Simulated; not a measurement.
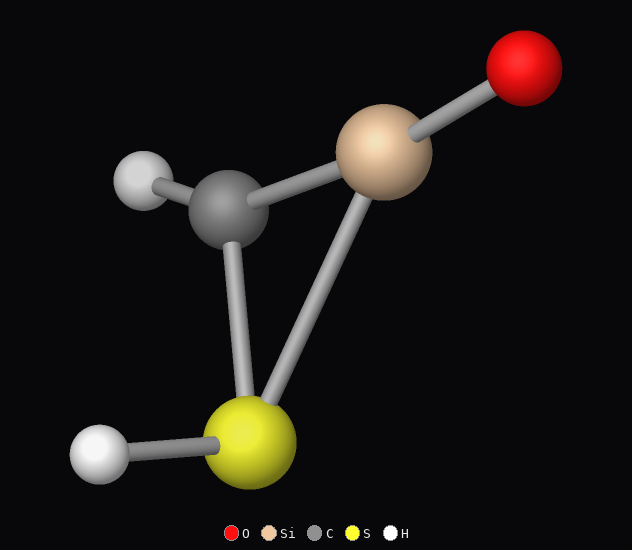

The geometry was computed by an optimisation with PBE0-D4/def2-TZVP. No frequency run is at hand to confirm it as a minimum. Level of theory: RKS PBE0-D4/def2-TZVPP.

What does the calculation give?

The species is CH2OSSi.
- HOMO energy (Kohn–Sham orbital): −7.05 eV
- LUMO energy (Kohn–Sham orbital): −2.01 eV
- HOMO–LUMO gap: 5.03 eV

Run time: the PBE0-D4/def2-TZVPP run behind this (6 atoms in its input) took 2.5 s (wall time) on 2 threads of Arm Neoverse V2. The host was shared, so the time is rough. The program was a development build.
